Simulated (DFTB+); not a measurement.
# Ge2S2Cl4: single-point calculation

- system: Ge2S2Cl4 (cyclo-(Cl2GeS)2)
- method: GFN1-xTB, R-SCC, dispersion built in (DFTB+ 25.1)

The geometry comes from this level: GFN2-xTB.

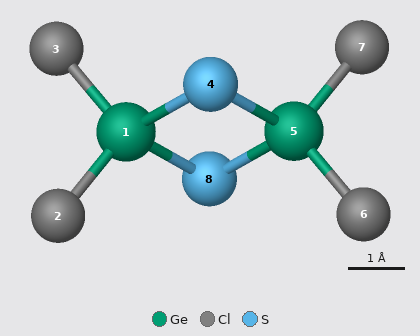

Fig. 1: The structure as given in the input (ball-and-stick view, seen at a tilt; atoms are numbered from 1 in the order of the input). Sticks mark near contacts. Bond lengths as drawn: Cl–Ge 2.12 Å and Ge–S 2.28 Å.

**Key numbers**

- outcome: converged
- total energy: −28.071959 hartree
- basis functions: 72
- HOMO: −11.46 eV
- LUMO: −7.19 eV
- dipole moment: 0.02 D
- hardware: 1 thread of Intel Xeon (Emerald Rapids), 144 GiB of memory available, shared host
- peak memory: 0.073 GiB

Settings chosen away from the usual ones: electronic_temperature.

**The input (dftb_in.hsd)**
```
Geometry = {
  TypeNames = {
    "Ge" "Cl" "S"
  }
  TypesAndCoordinates [Angstrom] = {
    1 -0.621180 -0.512790 1.271870
    2 -1.520490 -2.414390 1.523200
    2 -0.739240 0.546540 3.102370
    3 1.512220 -0.652520 0.474430
    1 0.620160 0.514410 -1.271320
    2 0.739690 -0.547660 -3.100650
    2 1.522180 2.414410 -1.525130
    3 -1.513350 0.652010 -0.474760
  }
}

Hamiltonian = xTB {
  Method = "GFN1-xTB"
  Filling = Fermi {
    Temperature [K] = 300
  }
}

Options = {
  WriteResultsTag = Yes
}

InputVersion = 25.1
```

Command:
```bash
dftb+ > dftb.out
```

**The program's output**
```
|  DFTB+ development version (commit: a23bfb2)

Reading input file 'dftb_in.hsd'
Parser version: 14

--------------------------------------------------------------------------------

Processed input in HSD format written to 'dftb_pin.hsd'

Starting initialization...
--------------------------------------------------------------------------------
OpenMP threads:              1
Chosen random seed:          1987702491
Current stacksize:           unlimited
Mode:                        Static calculation
Self consistent charges:     Yes
SCC-tolerance:                 0.100000E-04
Max. scc iterations:                    100
Shell resolved Hubbard:      Yes
Spin polarisation:           No
Nr. of up electrons:            24.000000
Nr. of down electrons:          24.000000
Periodic boundaries:         No
Electronic solver:           Relatively robust
Mixer:                       Broyden mixer
Mixing parameter:                  0.200000
Nr. of chrg. vec. in memory:            100
Max. SCC-cycles:                        100
tblite library version:      0.3.0
-> parametrization:          GFN1-xTB
-> repulsion:                Yes
-> dispersion:               Yes
-> halogen bonding:          Yes
-> electrostatics:           Yes
   -> isotropic:             Yes
   -> anisotropic:           No
   -> third-order:           Yes
Electronic temperature:              0.950045E-03 H      0.258520E-01 eV
Initial charges:             Set automatically (system chrg:   0.000E+00)
Included shells:            Ge:  s, p, d
                            Cl:  s, p, d
                             S:  s, p, d
Extra options:
                             Mulliken analysis

--------------------------------------------------------------------------------

***  Geometry step: 0

 iSCC Total electronic   Diff electronic      SCC error
    1   -0.27400148E+02    0.00000000E+00    0.10854711E+01
    2   -0.28094972E+02   -0.27400148E+02    0.77520594E+00
    3   -0.28100320E+02   -0.69482419E+00    0.50487983E+00
    4   -0.28093571E+02   -0.53472522E-02    0.11382685E+00
    5   -0.28102501E+02    0.67487698E-02    0.67652710E-01
    6   -0.28100070E+02   -0.89297478E-02    0.53073008E-01
    7   -0.28103316E+02    0.24303410E-02    0.19859099E-01
    8   -0.28103852E+02   -0.32456591E-02    0.20884809E-02
    9   -0.28103852E+02   -0.53555248E-03    0.16029265E-02
   10   -0.28103855E+02   -0.85166769E-06    0.94749596E-03
   11   -0.28103856E+02   -0.21618971E-05    0.19667528E-04
   12   -0.28103856E+02   -0.11146941E-05    0.13457487E-05

Total Energy:                      -28.0719594078 H         -763.8769 eV
Extrapolated to 0K:                -28.0719594078 H         -763.8769 eV
Total Mermin free energy:          -28.0719594078 H         -763.8769 eV
Force related energy:              -28.0719594078 H         -763.8769 eV

--------------------------------------------------------------------------------
--------------------------------------------------------------------------------
SCC                                    +       0.02 ( 75.0%)       0.02 ( 78.3%)
--------------------------------------------------------------------------------
Missing                                +       0.01 ( 25.0%)       0.01 ( 21.7%)
Total                                  =       0.02 (100.0%)       0.02 (100.0%)
--------------------------------------------------------------------------------
```

**File band.out**
```
 KPT            1  SPIN            1  KWEIGHT    1.0000000000000000
     1    -24.7828  2.00000
     2    -24.7720  2.00000
     3    -24.7714  2.00000
     4    -24.7584  2.00000
     5    -23.1030  2.00000
     6    -23.0693  2.00000
     7    -16.4408  2.00000
     8    -16.3977  2.00000
     9    -13.8889  2.00000
    10    -13.8268  2.00000
    11    -13.7565  2.00000
    12    -13.6586  2.00000
    13    -13.6042  2.00000
    14    -13.3663  2.00000
    15    -13.1759  2.00000
    16    -13.1569  2.00000
    17    -12.9674  2.00000
    18    -12.8060  2.00000
    19    -12.7524  2.00000
    20    -12.3247  2.00000
    21    -12.2254  2.00000
    22    -11.5788  2.00000
    23    -11.5114  2.00000
    24    -11.4636  2.00000
    25     -7.1894  0.00000
    26     -6.7699  0.00000
    27     -4.5576  0.00000
    28     -3.7748  0.00000
    29     -3.6521  0.00000
    30     -3.4416  0.00000
    31     -3.2402  0.00000
    32     -3.0629  0.00000
    33     -1.6372  0.00000
    34     -1.6182  0.00000
    35     -1.5612  0.00000
    36     -1.4149  0.00000
    37     -1.3601  0.00000
    38     -1.3517  0.00000
    39     -1.3246  0.00000
    40     -1.2463  0.00000
    41     -1.2238  0.00000
    42     -1.2223  0.00000
    43     -1.2193  0.00000
    44     -1.1644  0.00000
    45     -1.1634  0.00000
    46     -1.1227  0.00000
    47     -1.0073  0.00000
    48     -0.9623  0.00000
    49     -0.8865  0.00000
    50     -0.8843  0.00000
    51     -0.8246  0.00000
    52     -0.7485  0.00000
    53     -0.7188  0.00000
    54     -0.5807  0.00000
    55     -0.4917  0.00000
    56     -0.3217  0.00000
    57      0.4298  0.00000
    58      1.1012  0.00000
    59      1.1282  0.00000
    60      1.1895  0.00000
    61      2.2295  0.00000
    62      3.6947  0.00000
    63      4.3296  0.00000
    64      4.5778  0.00000
    65      4.5833  0.00000
    66      6.7897  0.00000
    67      6.9953  0.00000
    68      7.1286  0.00000
    69      7.9596  0.00000
    70      7.9894  0.00000
    71     10.4004  0.00000
    72     11.9816  0.00000
```

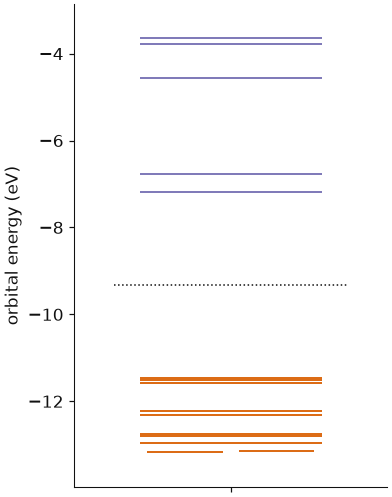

Fig. 2: Orbital energies near the frontier; the dotted line parts filled from empty levels, and levels within 0.02 eV of each other stand side by side. Highest filled −11.46 eV, lowest empty −7.19 eV, 4.27 eV apart.

The DFTB+ run behind this (8 atoms in its input) took 0.06 s (wall time) on one thread of Intel Xeon Platinum 8559C (Emerald Rapids). The machine was shared, so the time is rough.
